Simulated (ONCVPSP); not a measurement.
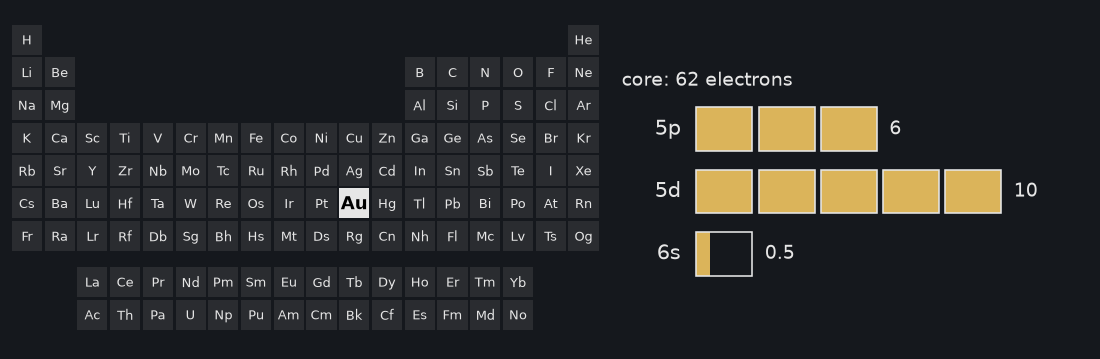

Left, the place of gold in the periodic table; right, the valence shells of the reference configuration: a box for each of the 2l + 1 orbitals, shaded by the share of the shell that is filled, with the electron count at the right.

## Pseudopotential generation for Au

System: gold (Au, Z = 79), core [Kr] 4d10 4f14 5s2, reference valence 5p6 5d10 6s0.5 (an ion of charge +0.5), valence charge 17.
Method: ONCV potential, PBE, scalar-relativistic, made with ONCVPSP 4.0.1.

### Input
```
# ATOM AND REFERENCE CONFIGURATION
# atsym  z   nc   nv     iexc    psfile
  Au 79.00   11    3        4      upf
#
#   n    l    f
    1    0    2.00
    2    0    2.00
    2    1    6.00
    3    0    2.00
    3    1    6.00
    3    2   10.00
    4    0    2.00
    4    1    6.00
    4    2   10.00
    4    3   14.00
    5    0    2.00
    5    1    6.00
    5    2   10.00
    6    0    0.50
#
# PSEUDOPOTENTIAL AND OPTIMIZATION
# lmax
    2
#
#   l,   rc,      ep,       ncon, nbas, qcut
    0    1.90    0.00    3    5    3.60
    1    1.55    0.00    4    8   10.80
    2    1.45    0.00    3    6    6.40
#
# LOCAL POTENTIAL
# lloc, lpopt,  rc(5),   dvloc0
    4    5    1.40    3.00
#
# VANDERBILT-KLEINMAN-BYLANDER PROJECTORs
# l, nproj, debl
    0    2    2.20
    1    1    2.70
    2    1    2.30
#
# MODEL CORE CHARGE
# icmod, fcfact, rcfact
    2    0.55    1.00
#
# LOG DERIVATIVE ANALYSIS
# epsh1, epsh2, depsh
   -4.00    5.00    0.02
#
# OUTPUT GRID
# rlmax, drl
    6.00    0.01
#
# TEST CONFIGURATIONS
# ncnf
    4
# nvcnf
#   n    l    f
    3
    5    1    6.00
    5    2   10.00
    6    0    1.00
#
    3
    5    1    6.00
    5    2   10.00
    6    0    0.00
#
    3
    5    1    6.00
    5    2    9.00
    6    0    0.00
#
    4
    5    1    6.00
    5    2   10.00
    6    0    0.00
    6    1    1.00
#
```

Run as:
```bash
oncvpsp.x < Au.dat > Au.out
```

### The program's output (extracts)
```
ONCVPSP  (Optimized Norm-Conservinng Vanderbilt PSeudopotential)
scalar-relativistic version 4.0.1

ONCVPSP  (Optimized Norm-Conservinng Vanderbilt PSeudopotential)
scalar-relativistic version 4.0.1 03/01/2019

While it is not required under the terms of the GNU GPL, it is
suggested that you cite D. R. Hamann, Phys. Rev. B 88, 085117 (2013)
in any publication utilizing these pseudopotentials.

test_data: must have ncon+3 <= nbas <= ncon+5, l=   0
 for nproj=2
ERROR: test_data found   1 ERROR; stopping
```

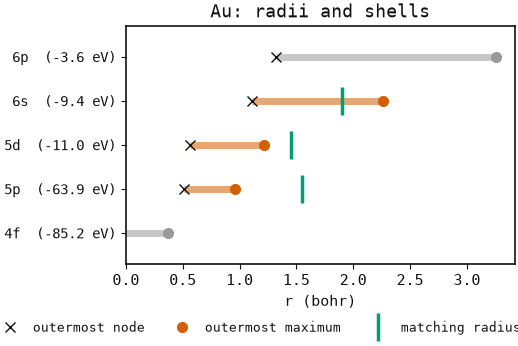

Outer shells of the all-electron reference atom: each bar runs from the outermost node (or the nucleus) to the outermost maximum of u(r); the tick is the radius chosen for the pseudo-wave. Shells without a tick have no pseudo-wave of their own. Levels, nodes and maxima are from ld1.x, scalar-relativistic.

- Radii against the shells: 5p: 1.55 bohr, outside the maximum; 5d: 1.45 bohr, outside the maximum; 6s: 1.90 bohr, between node and maximum.

### What the run reported

```tsv
quantity	value
outcome	refused by the program
hardware	1 CPU thread, shared host
```

### Diagnosis

The generator stopped with the message “test_data: must have ncon+3 <= nbas <= ncon+5, l= 0”. In words: the input breaks a rule of the program on the basis size: nbas must lie between ncon + 3 and ncon + 5.

The ONCVPSP run behind this lasted 0.02 s of wall time on one thread (processor not recorded).
